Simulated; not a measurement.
**Geometry relaxation, with input and output: Zn$_{31}$Se$_{31}$ (part 1 of 2)**

The run: geometry relaxation of Zn$_{31}$Se$_{31}$ (defect cell, 62 atoms in the cell). Method and program: DFT, PBEsol, PAW, plane waves.

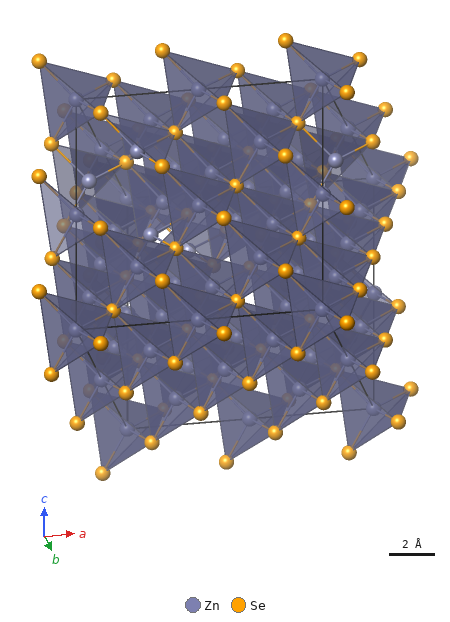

**Figure 1.** The structure as given in the input (polyhedral view of the cell of the calculation, seen at an oblique angle; polyhedra are completed across the faces of the cell). An atom can appear more than once, as a periodic image.

## Key numbers

- outcome: converged
- electrons treated: 868
- free energy: −269896.9325 eV
- Fermi energy: 7.601 eV
- largest force (length of the vector) at the end: 0.018 eV/Å
- hardware: 1 × NVIDIA H100 80GB HBM3, 4 threads of AMD EPYC, 65 GiB of memory available, shared host
- wall time: 14 s (CPU time 16 s)
- peak memory: 1.5 GiB

## Notes

The k-point mesh is coarse for a cell of this size, so the results may not be converged.

## The input
```yaml
crystal:
  lattice:
    - [11.266746, 0.000000, 0.000000]
    - [0.000000, 11.266746, 0.000000]
    - [0.000000, 0.000000, 11.266746]
  atoms:
    - { symbol: Zn, position: [0.999551, 0.997590, 0.999160] }
    - { symbol: Zn, position: [0.001783, 0.999698, 0.499878] }
    - { symbol: Zn, position: [0.998579, 0.502757, 0.000898] }
    - { symbol: Zn, position: [0.997866, 0.502219, 0.501731] }
    - { symbol: Zn, position: [0.496741, 0.997891, 0.999099] }
    - { symbol: Zn, position: [0.499212, 0.003642, 0.497122] }
    - { symbol: Zn, position: [0.500464, 0.499543, 0.999861] }
    - { symbol: Zn, position: [0.250511, 0.252361, 0.996725] }
    - { symbol: Zn, position: [0.249812, 0.252053, 0.498438] }
    - { symbol: Zn, position: [0.250474, 0.747945, 0.002165] }
    - { symbol: Zn, position: [0.251168, 0.749127, 0.500918] }
    - { symbol: Zn, position: [0.750361, 0.247857, 0.996979] }
    - { symbol: Zn, position: [0.750390, 0.248754, 0.501544] }
    - { symbol: Zn, position: [0.750832, 0.750805, 0.999006] }
    - { symbol: Zn, position: [0.749960, 0.749516, 0.501975] }
    - { symbol: Zn, position: [0.249233, 0.999377, 0.251567] }
    - { symbol: Zn, position: [0.247601, 0.999737, 0.752229] }
    - { symbol: Zn, position: [0.248594, 0.500364, 0.252576] }
    - { symbol: Zn, position: [0.249942, 0.501618, 0.747970] }
    - { symbol: Zn, position: [0.748611, 0.999804, 0.247586] }
    - { symbol: Zn, position: [0.751113, 0.000070, 0.749372] }
    - { symbol: Zn, position: [0.753985, 0.500939, 0.250602] }
    - { symbol: Zn, position: [0.751252, 0.501316, 0.748456] }
    - { symbol: Zn, position: [0.002013, 0.252153, 0.250769] }
    - { symbol: Zn, position: [0.000713, 0.249409, 0.752860] }
    - { symbol: Zn, position: [0.003391, 0.748508, 0.246024] }
    - { symbol: Zn, position: [0.999586, 0.750542, 0.751237] }
    - { symbol: Zn, position: [0.500483, 0.252149, 0.250624] }
    - { symbol: Zn, position: [0.500185, 0.250322, 0.745790] }
    - { symbol: Zn, position: [0.499039, 0.749657, 0.249531] }
    - { symbol: Zn, position: [0.499699, 0.747152, 0.752873] }
    - { symbol: Se, position: [0.124330, 0.122188, 0.125337] }
    - { symbol: Se, position: [0.123582, 0.626516, 0.125227] }
    - { symbol: Se, position: [0.125329, 0.622389, 0.626185] }
    - { symbol: Se, position: [0.627429, 0.126562, 0.123891] }
    - { symbol: Se, position: [0.622759, 0.125567, 0.623949] }
    - { symbol: Se, position: [0.624186, 0.624478, 0.123128] }
    - { symbol: Se, position: [0.626182, 0.623535, 0.624098] }
    - { symbol: Se, position: [0.375836, 0.375713, 0.125150] }
    - { symbol: Se, position: [0.376512, 0.376563, 0.628083] }
    - { symbol: Se, position: [0.376153, 0.873754, 0.123774] }
    - { symbol: Se, position: [0.374478, 0.875239, 0.622058] }
    - { symbol: Se, position: [0.874558, 0.375849, 0.123411] }
    - { symbol: Se, position: [0.872934, 0.376048, 0.624495] }
    - { symbol: Se, position: [0.876034, 0.872607, 0.122353] }
    - { symbol: Se, position: [0.875102, 0.875489, 0.623463] }
    - { symbol: Se, position: [0.378752, 0.121880, 0.372200] }
    - { symbol: Se, position: [0.375654, 0.124703, 0.876850] }
    - { symbol: Se, position: [0.377418, 0.623723, 0.374481] }
    - { symbol: Se, position: [0.375676, 0.625447, 0.874190] }
    - { symbol: Se, position: [0.876212, 0.125341, 0.375214] }
    - { symbol: Se, position: [0.872952, 0.127225, 0.874026] }
    - { symbol: Se, position: [0.877440, 0.622982, 0.373663] }
    - { symbol: Se, position: [0.874022, 0.624744, 0.875305] }
    - { symbol: Se, position: [0.125497, 0.375504, 0.376662] }
    - { symbol: Se, position: [0.125199, 0.373002, 0.876838] }
    - { symbol: Se, position: [0.124297, 0.874943, 0.377121] }
    - { symbol: Se, position: [0.125418, 0.874365, 0.875881] }
    - { symbol: Se, position: [0.628518, 0.373729, 0.373914] }
    - { symbol: Se, position: [0.625217, 0.377853, 0.874997] }
    - { symbol: Se, position: [0.624340, 0.877963, 0.376010] }
    - { symbol: Se, position: [0.626538, 0.873501, 0.873962] }
  symmetry: { detect: false }
kpoints:
  mp_grid: { grid: [1, 1, 1], shift: [0.25, 0.25, 0.25] }
hamiltonian:
  xc: pbesol
scf:
  occupations: { method: fermi_dirac, width: 0.01 }
relax:
  f_tol: 0.03
  max_steps: 80
  escape_saddle: false
  adjacent_minimum: "off"
output:
  forces: true
  eigenvalues: true
  populations: true
  write_density: true
  write_potential: true
  elf: true
  volumetric_format: npy
```

Launch command:
```bash
dft run in.yaml --threads 4 --pin off --max-ram 61750MiB --runs-dir r --events-out ev --progress --plain --backend cuda --devices 0, --max-vram 37GiB
```

## The program's output
```
Pseudopotentials: kind: paw
Functional definition: PBEsol
  exchange = pbesol_x
  correlation = pbesol_c
Crystal: 62 atoms, lattice volume = 1430.196 Å³
Basis set: ecut = 420 eV, 28017 PW (Γ), exchange–correlation on 160×160×160 points (8 copies of the dense FFT grid, shifted against one another)
Bands: 521, of which v1, the nominal top of the filled ones, is band 434 counted from 1 (433 counted from 0)
Symmetry: 1 space group operations
k-points: 1
Non-local potential: Zn, projectors of the file, l = 0: 2, l = 1: 2, l = 2: 3, l = 3: 1
Non-local potential: Se, projectors of the file, l = 0: 2, l = 1: 2, l = 2: 3, l = 3: 1
PAW form: soft (Blöchl's): semilocal exchange-correlation on the pseudo side does not see the compensation charge
PAW frozen core: Zn, regenerated for the run's functional, and the local potential with it (the file was generated under x = pbe(κ = 0.804, μ = 0.2195149727645171), c = pbe(β = 0.06672455060314922))
PAW frozen core: Se, regenerated for the run's functional, and the local potential with it (the file was generated under x = pbe(κ = 0.804, μ = 0.2195149727645171), c = pbe(β = 0.06672455060314922))
PAW one-centre angular grid: Zn, 590 points (default); XC on 64 Gauss nodes
PAW one-centre angular grid: Se, 590 points (default); XC on 64 Gauss nodes
Initial density: superposition of atomic densities (neutral atoms: chi_scale 0, normalization atom), corrected by the library's trained network
Initial wavefunctions: pseudopotential atomic-orbital guess
Functional: x = pbesol(κ = 0.804, μ = 0.12345679012345678), c = pbesol(β = 0.046)
SCF iter   1: F=—  HF=-269894.958539 eV  |F-HF|=—  |Δ(HF+E_count)|=         —  Δρ=4.34e-3  dr2=5.56e-1  ethr=1.77e-3  ⟨swp⟩=6.0  Hψ=2028  notcnv=0  defer=12
preconditioner: auto → Resta (q_TF=auto, 2.510 Å⁻¹)  ε∞=5.6  [insulator: Δε(μ)=0.357 eV  Ē_g=10.810 eV  σ=0.010 eV  W_gap=1.00  n_scr=388 (ndim 8)  ℏωp=23.2 eV  f_vac=0.119  D(μ)=0.00/eV (n_scr^D=0)  ε∞_Penn≈5.6]
SCF iter   2: F=—  HF=-269894.841895 eV  |F-HF|=—  |Δ(HF+E_count)|=   1.17e-1  Δρ=1.93e-3  dr2=1.85e-1  ethr=6.41e-5  ⟨swp⟩=2.0  Hψ=854  notcnv=0  defer=81
SCF iter   3: F=—  HF=-269894.816840 eV  |F-HF|=—  |Δ(HF+E_count)|=   2.51e-2  Δρ=1.84e-3  dr2=5.41e-2  ethr=2.13e-5  ⟨swp⟩=3.0  Hψ=700  notcnv=0  defer=81
SCF iter   4: F=—  HF=-269894.802263 eV  |F-HF|=—  |Δ(HF+E_count)|=   1.46e-2  Δρ=5.55e-4  dr2=8.51e-3  ethr=6.24e-6  ⟨swp⟩=3.0  Hψ=695  notcnv=0  defer=81
SCF iter   5: F=—  HF=-269894.801663 eV  |F-HF|=—  |Δ(HF+E_count)|=   6.00e-4  Δρ=2.40e-4  dr2=2.48e-3  ethr=9.80e-7  ⟨swp⟩=2.0  Hψ=777  notcnv=0  defer=81
SCF iter   6: F=—  HF=-269894.801924 eV  |F-HF|=—  |Δ(HF+E_count)|=   2.61e-4  Δρ=1.02e-4  dr2=2.34e-4  ethr=2.86e-7  ⟨swp⟩=2.0  Hψ=898  notcnv=0  defer=81
SCF iter   7: F=—  HF=-269894.802039 eV  |F-HF|=—  |Δ(HF+E_count)|=   1.14e-4  Δρ=5.58e-5  dr2=6.21e-5  ethr=2.70e-8  ⟨swp⟩=2.0  Hψ=735  notcnv=0  defer=81
SCF iter   8: F=-269894.802037 eV  HF=-269894.802043 eV  |F-HF|=5.88e-6  |Δ(HF+E_count)|=   3.99e-6  Δρ=2.76e-5  dr2=8.48e-6  ethr=2.59e-9  ⟨swp⟩=19.0  Hψ=6781  notcnv=0
SCF 1 converged in 8 iterations: F = -269894.802037 eV  dr2 = 8.48e-6
  greatest PAW one-centre occupation: 1.000 electrons in one spin orbital (limit 2), on the Se atom at site 32 (counted from 0), in its partial waves of l = 2
relax step   1: F+E_penalty+E_count = -269894.80203671 eV  Δ(F+E_penalty+E_count) = +0.000e0 eV  max|allowed force component| = 1.117e0 eV/Å  Δτ_max = 0.0000 Å  (8 SCF iters, dr2 threshold 2.25e-5 eV, accepted)
Initial density: handed on by an earlier stage of this run
Initial wavefunctions: those handed on with the density
iter 1 solved again at ethr=9.05e-5 eV; its pass at ethr=3.10e-3 eV (dr2=7.86e-1 eV) is discarded
SCF iter   1: F=—  HF=-269896.339717 eV  |F-HF|=—  |Δ(HF+E_count)|=         —  Δρ=8.00e-3  dr2=8.27e-1  ethr=9.05e-5  ⟨swp⟩=1.0  Hψ=1704  notcnv=0  defer=81
preconditioner: auto → Resta (q_TF=auto, 2.510 Å⁻¹)  ε∞=5.5  [insulator: Δε(μ)=1.019 eV  Ē_g=10.879 eV  σ=0.010 eV  W_gap=1.00  n_scr=388 (ndim 8)  ℏωp=23.2 eV  f_vac=0.115  D(μ)=0.00/eV (n_scr^D=0)  ε∞_Penn≈5.5]
SCF iter   2: F=—  HF=-269896.109575 eV  |F-HF|=—  |Δ(HF+E_count)|=   2.30e-1  Δρ=3.53e-3  dr2=1.41e-1  ethr=9.05e-5  ⟨swp⟩=3.0  Hψ=697  notcnv=0  defer=81
SCF iter   3: F=—  HF=-269896.073190 eV  |F-HF|=—  |Δ(HF+E_count)|=   3.64e-2  Δρ=1.05e-3  dr2=1.00e-2  ethr=1.63e-5  ⟨swp⟩=3.0  Hψ=751  notcnv=0  defer=81
SCF iter   4: F=—  HF=-269896.068121 eV  |F-HF|=—  |Δ(HF+E_count)|=   5.07e-3  Δρ=4.21e-4  dr2=2.62e-3  ethr=1.16e-6  ⟨swp⟩=2.0  Hψ=905  notcnv=0  defer=81
SCF iter   5: F=—  HF=-269896.068972 eV  |F-HF|=—  |Δ(HF+E_count)|=   8.52e-4  Δρ=1.25e-4  dr2=4.54e-4  ethr=3.01e-7  ⟨swp⟩=2.0  Hψ=745  notcnv=0  defer=81
SCF iter   6: F=—  HF=-269896.069026 eV  |F-HF|=—  |Δ(HF+E_count)|=   5.40e-5  Δρ=5.04e-5  dr2=1.15e-4  ethr=5.23e-8  ⟨swp⟩=2.0  Hψ=865  notcnv=0  defer=81
SCF iter   7: F=-269896.069071 eV  HF=-269896.069071 eV  |F-HF|=1.24e-7  |Δ(HF+E_count)|=   4.48e-5  Δρ=3.03e-5  dr2=2.19e-5  ethr=8.99e-9  ⟨swp⟩=15.0  Hψ=4718  notcnv=0
SCF 2 converged in 7 iterations: F = -269896.069071 eV  dr2 = 2.19e-5
  greatest PAW one-centre occupation: 1.000 electrons in one spin orbital (limit 2), on the Se atom at site 39 (counted from 0), in its partial waves of l = 2
relax step   2: F+E_penalty+E_count = -269896.06907114 eV  Δ(F+E_penalty+E_count) = -1.267e0 eV  max|allowed force component| = 6.075e-1 eV/Å  Δτ_max = 0.1948 Å  (7 SCF iters, dr2 threshold 7.80e-5 eV, accepted)
preconditioner: auto → Resta (q_TF=auto, 2.510 Å⁻¹)  ε∞=5.5  [insulator: Δε(μ)=1.774 eV  Ē_g=10.893 eV  σ=0.010 eV  W_gap=1.00  n_scr=388 (ndim 8)  ℏωp=23.2 eV  f_vac=0.116  D(μ)=0.00/eV (n_scr^D=0)  ε∞_Penn≈5.5]
relax step   3: F+E_penalty+E_count = -269896.69632553 eV  Δ(F+E_penalty+E_count) = -6.273e-1 eV  max|allowed force component| = 2.792e-1 eV/Å  Δτ_max = 0.1996 Å  (7 SCF iters, dr2 threshold 2.31e-5 eV, accepted)
preconditioner: auto → Resta (q_TF=auto, 2.510 Å⁻¹)  ε∞=5.5  [insulator: Δε(μ)=2.122 eV  Ē_g=10.890 eV  σ=0.010 eV  W_gap=1.00  n_scr=388 (ndim 8)  ℏωp=23.2 eV  f_vac=0.116  D(μ)=0.00/eV (n_scr^D=0)  ε∞_Penn≈5.5]
  greatest PAW one-centre occupation: 1.000 electrons in one spin orbital (limit 2), on the Se atom at site 37 (counted from 0), in its partial waves of l = 2
relax step   4: F+E_penalty+E_count = -269896.89672998 eV  Δ(F+E_penalty+E_count) = -2.004e-1 eV  max|allowed force component| = 1.262e-1 eV/Å  Δτ_max = 0.1763 Å  (8 SCF iters, dr2 threshold 1.65e-5 eV, accepted)
SCF iter   1: F=—  HF=-269896.958673 eV  |F-HF|=—  |Δ(HF+E_count)|=         —  Δρ=2.89e-3  dr2=8.71e-2  ethr=7.58e-5  ⟨swp⟩=5.0  Hψ=1061  notcnv=0  defer=83
preconditioner: auto → Resta (q_TF=auto, 2.510 Å⁻¹)  ε∞=5.5  [insulator: Δε(μ)=2.205 eV  Ē_g=10.885 eV  σ=0.010 eV  W_gap=1.00  n_scr=388 (ndim 8)  ℏωp=23.2 eV  f_vac=0.117  D(μ)=0.00/eV (n_scr^D=0)  ε∞_Penn≈5.5]
SCF iter   2: F=—  HF=-269896.932411 eV  |F-HF|=—  |Δ(HF+E_count)|=   2.63e-2  Δρ=1.36e-3  dr2=1.67e-2  ethr=1.00e-5  ⟨swp⟩=2.0  Hψ=852  notcnv=0  defer=83
SCF iter   3: F=—  HF=-269896.929075 eV  |F-HF|=—  |Δ(HF+E_count)|=   3.34e-3  Δρ=2.66e-4  dr2=9.51e-4  ethr=1.93e-6  ⟨swp⟩=3.0  Hψ=742  notcnv=0  defer=83
SCF iter   4: F=—  HF=-269896.929380 eV  |F-HF|=—  |Δ(HF+E_count)|=   3.05e-4  Δρ=1.55e-4  dr2=4.43e-4  ethr=1.10e-7  ⟨swp⟩=2.0  Hψ=734  notcnv=0  defer=83
SCF iter   5: F=—  HF=-269896.929403 eV  |F-HF|=—  |Δ(HF+E_count)|=   2.29e-5  Δρ=6.29e-5  dr2=1.28e-4  ethr=5.11e-8  ⟨swp⟩=2.0  Hψ=737  notcnv=0  defer=83
SCF iter   6: F=—  HF=-269896.929450 eV  |F-HF|=—  |Δ(HF+E_count)|=   4.77e-5  Δρ=2.45e-5  dr2=2.82e-5  ethr=1.48e-8  ⟨swp⟩=2.0  Hψ=805  notcnv=0  defer=83
SCF iter   7: F=—  HF=-269896.929477 eV  |F-HF|=—  |Δ(HF+E_count)|=   2.72e-5  Δρ=1.14e-5  dr2=5.72e-6  ethr=3.25e-9  ⟨swp⟩=2.0  Hψ=799  notcnv=0  defer=83
SCF iter   8: F=-269896.929492 eV  HF=-269896.929492 eV  |F-HF|=1.29e-8  |Δ(HF+E_count)|=   1.50e-5  Δρ=1.39e-5  dr2=2.28e-6  ethr=3.75e-10  ⟨swp⟩=15.0  Hψ=5341  notcnv=0
SCF 5 converged in 8 iterations: F = -269896.929492 eV  dr2 = 2.28e-6
relax step   5: F+E_penalty+E_count = -269896.92949245 eV  Δ(F+E_penalty+E_count) = -3.276e-2 eV  max|allowed force component| = 4.946e-2 eV/Å  Δτ_max = 0.0893 Å  (8 SCF iters, dr2 threshold 3.25e-6 eV, accepted)
SCF iter   1: F=—  HF=-269896.933263 eV  |F-HF|=—  |Δ(HF+E_count)|=         —  Δρ=8.64e-4  dr2=6.54e-3  ethr=9.05e-6  ⟨swp⟩=4.0  Hψ=898  notcnv=0  defer=83
preconditioner: auto → Resta (q_TF=auto, 2.510 Å⁻¹)  ε∞=5.5  [insulator: Δε(μ)=2.192 eV  Ē_g=10.884 eV  σ=0.010 eV  W_gap=1.00  n_scr=388 (ndim 8)  ℏωp=23.2 eV  f_vac=0.117  D(μ)=0.00/eV (n_scr^D=0)  ε∞_Penn≈5.5]
SCF iter   2: F=—  HF=-269896.931242 eV  |F-HF|=—  |Δ(HF+E_count)|=   2.02e-3  Δρ=4.09e-4  dr2=1.29e-3  ethr=7.53e-7  ⟨swp⟩=2.0  Hψ=852  notcnv=0  defer=83
SCF iter   3: F=—  HF=-269896.932118 eV  |F-HF|=—  |Δ(HF+E_count)|=   8.76e-4  Δρ=7.49e-5  dr2=5.51e-5  ethr=1.49e-7  ⟨swp⟩=2.0  Hψ=864  notcnv=0  defer=83
SCF iter   4: F=—  HF=-269896.932492 eV  |F-HF|=—  |Δ(HF+E_count)|=   3.74e-4  Δρ=4.59e-5  dr2=2.45e-5  ethr=6.35e-9  ⟨swp⟩=2.0  Hψ=737  notcnv=0  defer=83
SCF iter   5: F=—  HF=-269896.932490 eV  |F-HF|=—  |Δ(HF+E_count)|=   2.28e-6  Δρ=9.25e-6  dr2=2.45e-6  ethr=2.82e-9  ⟨swp⟩=2.0  Hψ=686  notcnv=0  defer=83
SCF iter   6: F=—  HF=-269896.932491 eV  |F-HF|=—  |Δ(HF+E_count)|=   1.13e-6  Δρ=4.08e-6  dr2=5.62e-7  ethr=2.82e-10  ⟨swp⟩=2.0  Hψ=742  notcnv=0  defer=83
SCF iter   7: F=-269896.932492 eV  HF=-269896.932492 eV  |F-HF|=1.27e-7  |Δ(HF+E_count)|=   5.14e-7  Δρ=1.76e-6  dr2=8.08e-8  ethr=1.15e-11  ⟨swp⟩=12.0  Hψ=4013  notcnv=0
SCF 6 converged in 7 iterations: F = -269896.932492 eV  dr2 = 8.08e-8
relax step   6: F+E_penalty+E_count = -269896.93249166 eV  Δ(F+E_penalty+E_count) = -2.999e-3 eV  max|allowed force component| = 1.331e-2 eV/Å  Δτ_max = 0.0269 Å  (7 SCF iters, accepted)
```

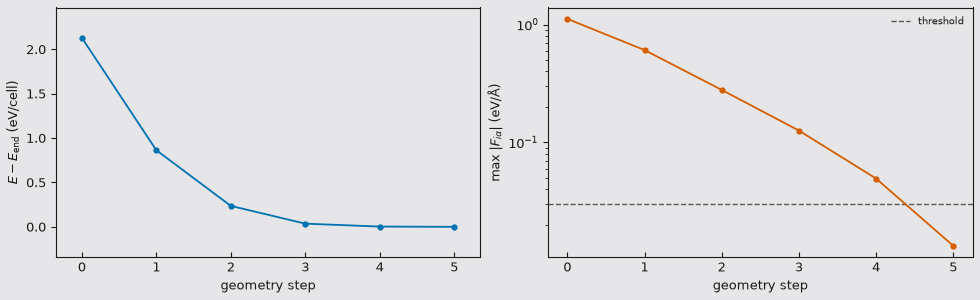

**Figure 2.** Progress of the relaxation, step by step (the first geometry is step 0 here and step 1 in the log).

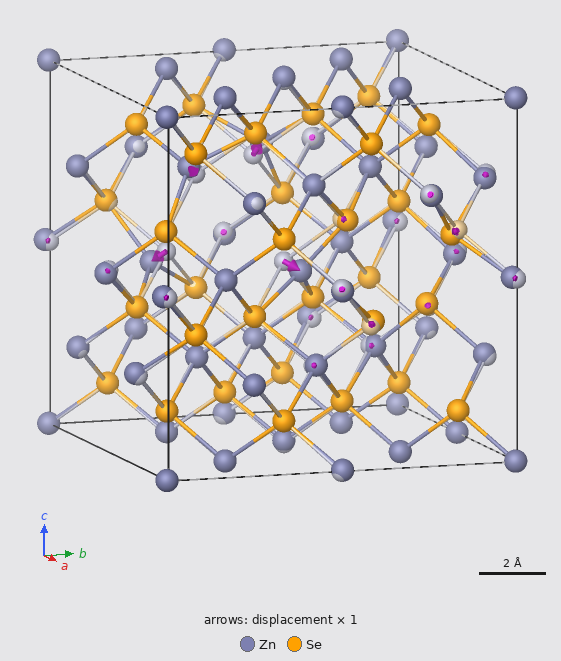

**Figure 3.** Start (faint) and end (solid) with the displacements as pink arrows, at true length (ball-and-stick view of the cell of the calculation (origin shifted), seen slightly off an axis). After 5 geometry steps the energy has fallen by 2.130 eV per cell of the calculation. The largest force component goes from 1.1 to 0.013 eV/Å. The largest moves, 0.64 Å, are those of Zn2 and Zn9. Largest moves by element: Zn 0.64 Å, Se 0.26 Å. The lattice vectors keep their values. Among the contacts that change: Zn9–Se40 2.478 → 2.315 Å, Zn25–Se44 2.490 → 2.353 Å, Zn17–Se42 2.482 → 2.353 Å, Zn9–Se47 2.507 → 2.392 Å. Among the angles that change: Zn2–Se57–Zn26 111.4° → 93.7°, Zn10–Se58–Zn17 110.3° → 93.9°, Zn3–Se56–Zn25 109.4° → 94.1°. (Atoms are counted from 1 in the order of the input.)
